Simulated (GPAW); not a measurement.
# Screening of a field by 1T-VSeTe monolayer

How does 1T-VSeTe monolayer screen a perpendicular field?

Program: GPAW 26.7.0. Level of theory: GPAW, PAW setups; layer in a repeated cell with vacuum, relaxation of atoms and in-plane cell, in the first sound run; inputs show where later runs differ. Results are calculated unless marked as measured.

**1. The structure**

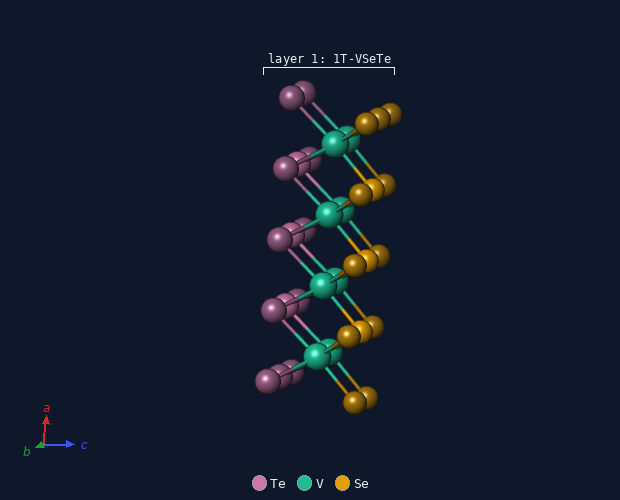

The cell as given, from the side, with the c axis across the page (tellurium pink, vanadium teal, selenium orange). 3×1×1 cells are drawn. Some periodic images of atoms are drawn too.

The cell holds 3 atoms: 1 Te, 1 V and 1 Se. Cell: a = 3.465 Å, b = 3.465 Å, c = 21.582 Å, α = 90.0°, β = 90.0°, γ = 120.0°. Vacuum lies along c.

**2. Relaxing the atoms**

The atoms are relaxed first, since the surface dipole, and with it the work function, follows the positions of the outer layers.

run.py reads:

```python
import json
import numpy as np
from ase import Atoms
from ase.filters import FrechetCellFilter
from ase.optimize import BFGS
from gpaw import GPAW, PW

slab = Atoms(
    ['Te', 'V', 'Se'],
    positions=[
        [1.73250, 1.00026, 9.00000],
        [0.00000, 0.00000, 10.92605],
        [-0.00000, 2.00052, 12.58205]],
    cell=[[3.465, 0.0, 0.0], [-1.7325, 3.00078, 0.0], [0.0, 0.0, 21.582]],
    pbc=[True, True, True],
    magmoms=[0.0, 1.0, 0.0])

slab.calc = GPAW(mode=PW(600), xc='PBE', kpts={'size': (9, 9, 1), 'gamma': True},
                 occupations={'name': 'fermi-dirac', 'width': 0.05}, nbands='160%',
                 convergence={'density': 1e-05}, maxiter=200,
                 symmetry={'tolerance': 1e-3}, txt='slab.txt')
result = {}
# The in-plane cell is free; stress needs a cell that repeats along all three vectors
path = []
opt = BFGS(FrechetCellFilter(slab, mask=[1, 1, 0, 0, 0, 1]), maxstep=0.2)
opt.attach(lambda: path.append((slab.get_potential_energy(), slab.positions.tolist(), slab.get_forces().tolist())))
result['relaxed'] = bool(opt.run(fmax=0.02, steps=45))
result['path'] = path
result['cell'] = slab.cell.tolist()
print('in-plane lattice', slab.cell.cellpar().round(4)[[0, 1, 5]])
energy = slab.get_potential_energy()
fermi = slab.calc.get_fermi_level()
v = slab.calc.get_electrostatic_potential().mean((0, 1)) - fermi
n = slab.calc.get_pseudo_density().mean((0, 1))
L = slab.cell[2, 2]
z = np.arange(len(v)) * L / len(v)
low, high = slab.positions[:, 2].min(), slab.positions[:, 2].max()
below, above = np.interp([low - 6.8, high + 6.8], z, v)
slopes = [np.interp(x, z, np.gradient(v, z)) for x in (low - 6.8, high + 6.8)]
eps = np.array([[slab.calc.get_eigenvalues(k, s) for k in range(len(slab.calc.get_ibz_k_points()))]
                for s in range(slab.calc.get_number_of_spins())]) - fermi
top, bottom = eps[eps < 0].max(), eps[eps > 0].min()
dipole = slab.get_dipole_moment()[2]
print(f'energy {energy:.4f} eV, Fermi level {fermi:.4f} eV, dipole {dipole:.5f} e A')
print(f'potential 6.8 A off the faces, from the Fermi level: lower {below:.4f} eV, upper {above:.4f} eV')
print(f'slope of the potential there: lower {slopes[0]:.5f}, upper {slopes[1]:.5f} eV/A')
print(f'nearest levels on the mesh: {top:.4f} and {bottom:.4f} eV')
print('magnetic moment', round(slab.get_magnetic_moment(), 3))
result.update(energy=energy, fermi=fermi, dipole=dipole, below=below, above=above, slopes=slopes, edges=[top, bottom],
              z=z.tolist(), v=v.tolist(), n=n.tolist(), positions=slab.positions.tolist(),
              forces=slab.get_forces(apply_constraint=False).tolist(), moments=slab.get_magnetic_moments().tolist())
json.dump(result, open('result.json', 'w'))
```

On the command line:

```console
OMP_NUM_THREADS=1 OPENBLAS_NUM_THREADS=1 python run.py
```

The program printed:

```text
Step          Energy          fmax
BFGS:    0      -16.546448        1.536098
BFGS:    1      -16.597893        1.291252
BFGS:    2      -16.699989        0.612716
BFGS:    3      -16.709910        0.342779
BFGS:    4      -16.714836        0.260046
BFGS:    5      -16.723138        0.164683
BFGS:    6      -16.724605        0.157949
BFGS:    7      -16.727904        0.107882
BFGS:    8      -16.729401        0.067413
BFGS:    9      -16.729993        0.019327
in-plane lattice [  3.4887   3.4887 120.    ]
energy -16.7247 eV, Fermi level -1.2163 eV, dipole -0.04216 e A
potential 6.8 A off the faces, from the Fermi level: lower 4.6812 eV, upper 4.8376 eV
slope of the potential there: lower -0.03329, upper -0.03341 eV/A
nearest levels on the mesh: -0.0339 and 0.0403 eV
magnetic moment 0.91
```

The job ended after 12 min (1 thread of Arm Neoverse V1, shared host; peak memory 0.48 GiB).

This step gave:

```yaml
dipole_along_the_normal: -0.04216 e·Å
levels_nearest_the_fermi_level_on_the_mesh: -0.03389, 0.04029 eV from the Fermi level
site_moments: -0.06570, 0.9172, -0.03049 μB
sum_of_the_site_moments: 0.8210 μB
```

Electrostatic potential energy of an electron (without an applied field's), less the Fermi level, planar mean against z:

```
z (Å)  electrostatic potential energy of an electron (without an applied field's), less the Fermi level, planar mean (eV)
    0                                                                                                                4.76
    2                                                                                                                4.69
    4                                                                                                                4.63
    6                                                                                                                4.55
    8                                                                                                                1.61
   10                                                                                                               -3.82
   12                                                                                                               -9.43
   14                                                                                                                4.59
   16                                                                                                                4.94
   18                                                                                                                4.88
   20                                                                                                                4.81
```

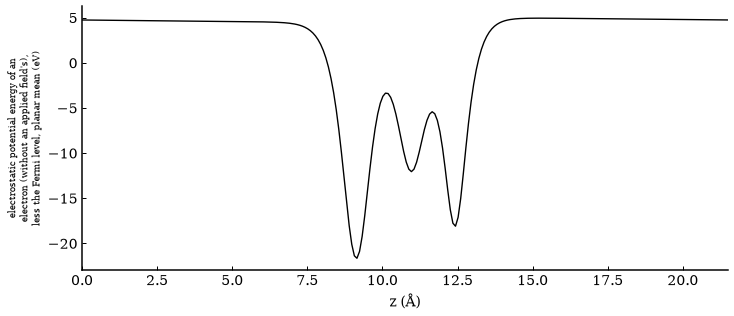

Electrostatic potential energy of an electron (without an applied field's), less the Fermi level, planar mean, plotted against z.

The pseudo valence density, planar mean oscillates, so the rows of the table below give means over windows of 2 Å about each position, cut where the curve ends. Its maxima inside the range that stand out by 2 % of the span (Å: e/Å³): 8.6: 0.306, 9.7: 0.359, 10.9: 1.38, 12.8: 0.349. Its minima: 9.2: 0.107, 10.2: 0.305, 12.4: 0.201.

Pseudo valence density, planar mean against z; means over each step:

| z (Å) | pseudo valence density, planar mean (e/Å³) |
| --- | --- |
| 4 | 4.9e-6 |
| 6 | 0.00140 |
| 8 | 0.134 |
| 10 | 0.487 |
| 12 | 0.501 |
| 14 | 0.0633 |
| 16 | 1.8e-4 |
| 18 | 0 |

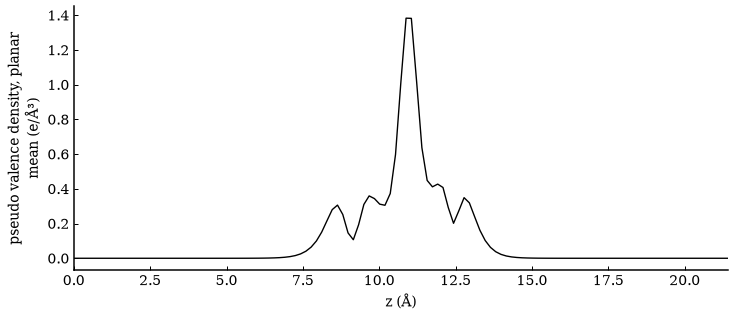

Pseudo valence density, planar mean against z.

Site moment by atom:

| atom | site moment (μB) |
| --- | --- |
| Te1 | -0.066 |
| V2 | 0.917 |
| Se3 | -0.030 |

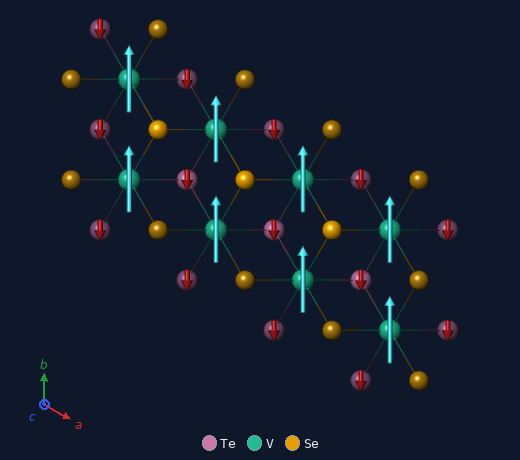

Site moment as arrows, the longest 0.917 μB. Up and down stand for the sign. Arrows give size and sign along the axis of quantisation, drawn up and down the page. Each arrow also spans its atom, so small moments look longer than they are. The two directions have two colours. 3×1×1 cells are drawn. Some periodic images of atoms are drawn too.

The relaxation lowered the energy of the cell by 0.183 eV (energies extrapolated to zero smearing; the optimiser's log prints free energies). The largest force left on a free atom is 0.019 eV/Å.

**3. Plane waves, PBE**

With the geometry fixed, the planar mean of the potential gives the vacuum level on each side.

This step: GPAW, PAW setups; slab in vacuum (GPAW 26.7.0).

The cell differs from the one that the last finished run ended in (c 21.582 → 21.293 Å).

Changes to run.py since step 2:

```diff
@@ -3,4 +3,2 @@
 from ase import Atoms
-from ase.filters import FrechetCellFilter
-from ase.optimize import BFGS
 from gpaw import GPAW, PW
@@ -10,22 +8,15 @@
     positions=[
-        [1.73250, 1.00026, 9.00000],
-        [0.00000, 0.00000, 10.92605],
-        [-0.00000, 2.00052, 12.58205]],
-    cell=[[3.465, 0.0, 0.0], [-1.7325, 3.00078, 0.0], [0.0, 0.0, 21.582]],
-    pbc=[True, True, True],
+        [1.74436, 1.00711, 9.00000],
+        [0.00000, -0.00000, 10.83149],
+        [-0.00000, 2.01422, 12.29283]],
+    cell=[[3.48872, -0.0, 0.0], [-1.74436, 3.02132, 0.0], [0.0, 0.0, 21.2928]],
+    pbc=[True, True, False],
     magmoms=[0.0, 1.0, 0.0])
 
-slab.calc = GPAW(mode=PW(600), xc='PBE', kpts={'size': (9, 9, 1), 'gamma': True},
+slab.calc = GPAW(mode=PW(400), xc='PBE', kpts={'size': (9, 9, 1), 'gamma': True},
                  occupations={'name': 'fermi-dirac', 'width': 0.05}, nbands='160%',
                  convergence={'density': 1e-05}, maxiter=200,
+                 poissonsolver={'dipolelayer': 'xy'},
                  symmetry={'tolerance': 1e-3}, txt='slab.txt')
 result = {}
-# The in-plane cell is free; stress needs a cell that repeats along all three vectors
-path = []
-opt = BFGS(FrechetCellFilter(slab, mask=[1, 1, 0, 0, 0, 1]), maxstep=0.2)
-opt.attach(lambda: path.append((slab.get_potential_energy(), slab.positions.tolist(), slab.get_forces().tolist())))
-result['relaxed'] = bool(opt.run(fmax=0.02, steps=45))
-result['path'] = path
-result['cell'] = slab.cell.tolist()
-print('in-plane lattice', slab.cell.cellpar().round(4)[[0, 1, 5]])
 energy = slab.get_potential_energy()
```

The program printed:

```text
energy -16.6863 eV, Fermi level -1.1709 eV, dipole -0.03104 e A
potential 6.8 A off the faces, from the Fermi level: lower 4.4990 eV, upper 5.0286 eV
slope of the potential there: lower 0.00007, upper -0.00003 eV/A
nearest levels on the mesh: -0.0348 and 0.0390 eV
magnetic moment 0.908
```

It took 66 s on 1 thread; peak memory 0.25 GiB.

Numbers from this step:

* dipole along the normal: -0.03104 e·Å
* levels nearest the Fermi level on the mesh: -0.03483, 0.03898 eV from the Fermi level
* upper work function: 5.029 eV
* lower work function: 4.499 eV
* site moments: -0.06547, 0.9143, -0.03023 μB
* sum of the site moments: 0.8186 μB

Electrostatic potential energy of an electron (without an applied field's), less the Fermi level, planar mean against z:

```csv
z (Å),"electrostatic potential energy of an electron (without an applied field's), less the Fermi level, planar mean (eV)"
0,4.76
1,4.50
2,4.50
3,4.50
4,4.50
5,4.50
6,4.48
7,4.25
8,0.404
9,-21.5
10,-3.34
11,-11.0
12,-12.8
13,-0.690
14,4.74
15,5.01
16,5.03
17,5.03
18,5.03
19,5.03
20,5.03
21,4.97
```

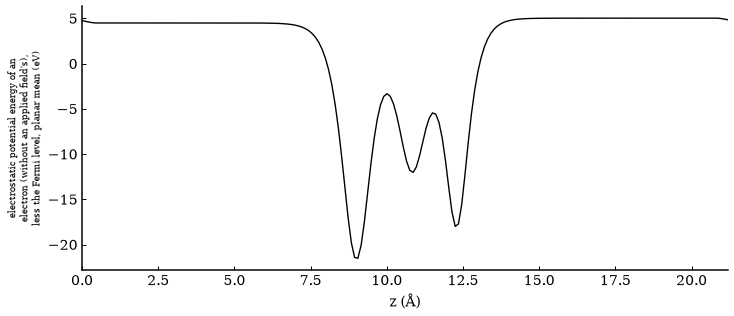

Electrostatic potential energy of an electron (without an applied field's), less the Fermi level, planar mean against z.

The pseudo valence density, planar mean oscillates, so the rows of the table below give means over windows of 1 Å about each position, cut where the curve ends. Its maxima inside the range that stand out by 2 % of the span (Å: e/Å³): 8.5: 0.305, 9.6: 0.360, 10.9: 1.44, 12.8: 0.335. Its minima: 8.9: 0.109, 10.0: 0.302, 12.3: 0.207.

Pseudo valence density, planar mean against z; means over each step:

| z (Å) | pseudo valence density, planar mean (e/Å³) |
| --- | --- |
| 5 | 5.7e-5 |
| 6 | 9.6e-4 |
| 7 | 0.0158 |
| 8 | 0.166 |
| 9 | 0.220 |
| 10 | 0.409 |
| 11 | 0.971 |
| 12 | 0.346 |
| 13 | 0.220 |
| 14 | 0.0222 |
| 15 | 0.00103 |
| 16 | 5.4e-5 |

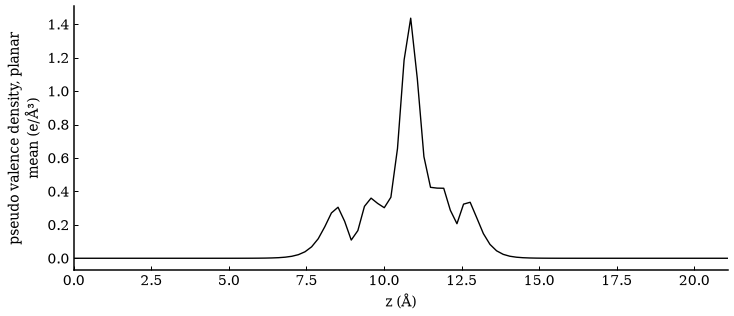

Pseudo valence density, planar mean, plotted against z.

The potential is flat to 6.6e-5 eV/Å where it is read, so the vacuum is wide enough.

**4. Field on**

A uniform field along the normal polarises the slab; the atoms stay fixed, so this is the electronic response alone.

Changes to run.py since step 3:

```diff
@@ -4,2 +4,3 @@
 from gpaw import GPAW, PW
+from gpaw.external import ConstantElectricField
 
@@ -19,2 +20,3 @@
                  poissonsolver={'dipolelayer': 'xy'},
+                 external=ConstantElectricField(-0.2, [0, 0, 1]),
                  symmetry={'tolerance': 1e-3}, txt='slab.txt')
```

The program printed:

```text
energy -16.6991 eV, Fermi level -1.1557 eV, dipole -0.09794 e A
potential 6.8 A off the faces, from the Fermi level: lower 3.9015 eV, upper 5.5828 eV
slope of the potential there: lower 0.00007, upper -0.00003 eV/A
nearest levels on the mesh: -0.0387 and 0.0393 eV
magnetic moment 0.906
```

Wall time 3.9 min (1 thread); peak memory 0.36 GiB.

This step gave:

| Item | Value |
| --- | --- |
| dipole along the normal | -0.09794 e·Å |
| levels nearest the Fermi level on the mesh | -0.03871, 0.03930 eV from the Fermi level |
| site moments | -0.06549, 0.9123, -0.03057 μB |
| sum of the site moments | 0.8162 μB |
| potential below the slab, the applied field's own ramp left out | 3.902 eV from the Fermi level |
| potential above the slab, the applied field's own ramp left out | 5.583 eV from the Fermi level |

Table of electrostatic potential energy of an electron (without an applied field's), less the Fermi level, planar mean by z:

```
z (Å)  electrostatic potential energy of an electron (without an applied field's), less the Fermi level, planar mean (eV)
    0                                                                                                                4.74
    2                                                                                                                3.90
    4                                                                                                                3.90
    6                                                                                                                3.89
    8                                                                                                             -0.0900
   10                                                                                                               -3.46
   12                                                                                                               -12.6
   14                                                                                                                5.28
   16                                                                                                                5.58
   18                                                                                                                5.58
   20                                                                                                                5.58
```

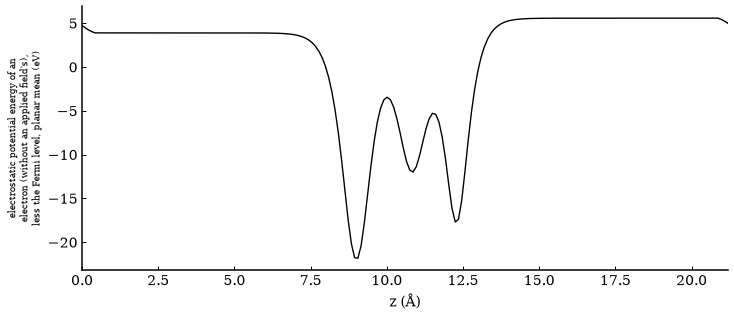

Electrostatic potential energy of an electron (without an applied field's), less the Fermi level, planar mean against z.

The dipole is now -0.0979 e Å, against -0.031 in the run without a field.

**5. In a field**

Changes to run.py since step 4:

```diff
@@ -20,3 +20,3 @@
                  poissonsolver={'dipolelayer': 'xy'},
-                 external=ConstantElectricField(-0.2, [0, 0, 1]),
+                 external=ConstantElectricField(-0.1, [0, 0, 1]),
                  symmetry={'tolerance': 1e-3}, txt='slab.txt')
```

The program printed:

```text
energy -16.6910 eV, Fermi level -1.1628 eV, dipole -0.06440 e A
potential 6.8 A off the faces, from the Fermi level: lower 4.1995 eV, upper 5.3050 eV
slope of the potential there: lower 0.00007, upper -0.00003 eV/A
nearest levels on the mesh: -0.0365 and 0.0389 eV
magnetic moment 0.907
```

It took 3.9 min on 1 thread; peak memory 0.36 GiB.

This step gave:

| Property | Result |
| --- | --- |
| dipole along the normal | -0.06440 e·Å |
| levels nearest the Fermi level on the mesh | -0.03650, 0.03886 eV from the Fermi level |
| site moments | -0.06549, 0.9133, -0.03041 μB |
| sum of the site moments | 0.8174 μB |
| potential below the slab, the applied field's own ramp left out | 4.200 eV from the Fermi level |
| potential above the slab, the applied field's own ramp left out | 5.305 eV from the Fermi level |

Table of electrostatic potential energy of an electron (without an applied field's), less the Fermi level, planar mean by z:

| z (Å) | electrostatic potential energy of an electron (without an applied field's), less the Fermi level, planar mean (eV) |
| --- | --- |
| 0 | 4.75 |
| 2 | 4.20 |
| 4 | 4.20 |
| 6 | 4.19 |
| 8 | 0.157 |
| 10 | -3.40 |
| 12 | -12.7 |
| 14 | 5.01 |
| 16 | 5.30 |
| 18 | 5.31 |
| 20 | 5.30 |

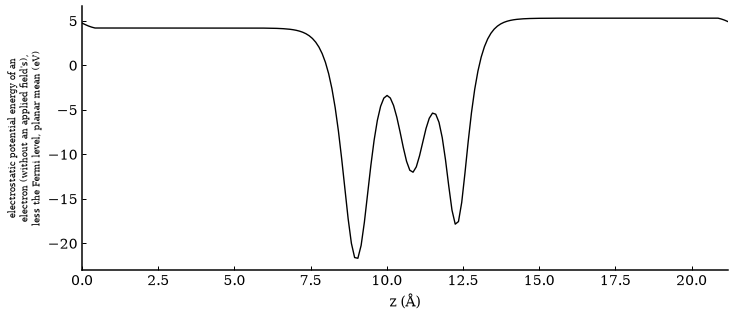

Electrostatic potential energy of an electron (without an applied field's), less the Fermi level, planar mean, plotted against z.

The dipole is now -0.0644 e Å, against -0.031 in the run without a field.

**6. Field on**

Changes to run.py since step 5:

```diff
@@ -20,3 +20,3 @@
                  poissonsolver={'dipolelayer': 'xy'},
-                 external=ConstantElectricField(-0.1, [0, 0, 1]),
+                 external=ConstantElectricField(-0.05, [0, 0, 1]),
                  symmetry={'tolerance': 1e-3}, txt='slab.txt')
```

The program printed:

```text
energy -16.6882 eV, Fermi level -1.1668 eV, dipole -0.04763 e A
potential 6.8 A off the faces, from the Fermi level: lower 4.3491 eV, upper 5.1666 eV
slope of the potential there: lower 0.00007, upper -0.00003 eV/A
nearest levels on the mesh: -0.0354 and 0.0386 eV
magnetic moment 0.908
```

It took 3.9 min on 1 thread; peak memory 0.36 GiB.

**7. In a field**

Changes to run.py since step 6:

```diff
@@ -20,3 +20,3 @@
                  poissonsolver={'dipolelayer': 'xy'},
-                 external=ConstantElectricField(-0.05, [0, 0, 1]),
+                 external=ConstantElectricField(0.05, [0, 0, 1]),
                  symmetry={'tolerance': 1e-3}, txt='slab.txt')
```

The program printed:

```text
energy -16.6851 eV, Fermi level -1.1754 eV, dipole -0.01407 e A
potential 6.8 A off the faces, from the Fermi level: lower 4.6495 eV, upper 4.8909 eV
slope of the potential there: lower 0.00006, upper -0.00003 eV/A
nearest levels on the mesh: -0.0333 and 0.0381 eV
magnetic moment 0.909
```

The job ended after 4 min (1 thread; peak memory 0.37 GiB).

Table of electrostatic potential energy of an electron (without an applied field's), less the Fermi level, planar mean by z:

```csv
z (Å),"electrostatic potential energy of an electron (without an applied field's), less the Fermi level, planar mean (eV)"
0,4.77
2,4.65
4,4.65
6,4.63
8,0.528
10,-3.31
12,-12.9
14,4.61
16,4.89
18,4.89
20,4.89
```

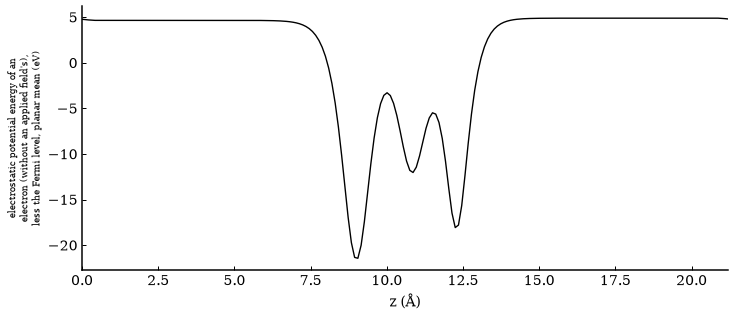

Electrostatic potential energy of an electron (without an applied field's), less the Fermi level, planar mean, plotted against z.

**8. In a field**

Changes to run.py since step 7:

```diff
@@ -20,3 +20,3 @@
                  poissonsolver={'dipolelayer': 'xy'},
-                 external=ConstantElectricField(0.05, [0, 0, 1]),
+                 external=ConstantElectricField(0.1, [0, 0, 1]),
                  symmetry={'tolerance': 1e-3}, txt='slab.txt')
```

The program printed:

```text
energy -16.6848 eV, Fermi level -1.1800 eV, dipole 0.00272 e A
potential 6.8 A off the faces, from the Fermi level: lower 4.8003 eV, upper 4.7534 eV
slope of the potential there: lower 0.00006, upper -0.00004 eV/A
nearest levels on the mesh: -0.0322 and 0.0378 eV
magnetic moment 0.91
```

Run time: 3.9 min. Hardware: 1 thread; peak memory 0.37 GiB.

The dipole is now 0.00272 e Å, against -0.031 in the run without a field.

**9. In a field**

Changes to run.py since step 8:

```diff
@@ -20,3 +20,3 @@
                  poissonsolver={'dipolelayer': 'xy'},
-                 external=ConstantElectricField(0.1, [0, 0, 1]),
+                 external=ConstantElectricField(0.2, [0, 0, 1]),
                  symmetry={'tolerance': 1e-3}, txt='slab.txt')
```

The program printed:

```text
energy -16.6867 eV, Fermi level -1.1901 eV, dipole 0.03633 e A
potential 6.8 A off the faces, from the Fermi level: lower 5.1032 eV, upper 4.4795 eV
slope of the potential there: lower 0.00006, upper -0.00004 eV/A
nearest levels on the mesh: -0.0301 and 0.0373 eV
magnetic moment 0.911
```

It took 3.9 min on 1 thread; peak memory 0.37 GiB.

The dipole is now 0.0363 e Å, against -0.031 in the run without a field.

[end of part 1 of 2]

[Logs are printed without paths, hosts, clocks, repeated set-up lines and the standing remarks that a program may print on its own settings, such as how far it seeks lower states.]

[Hosts, paths, dates, database ids (printed as entryN), source tags and the programs' standing remarks are cut or masked in the printed files.]
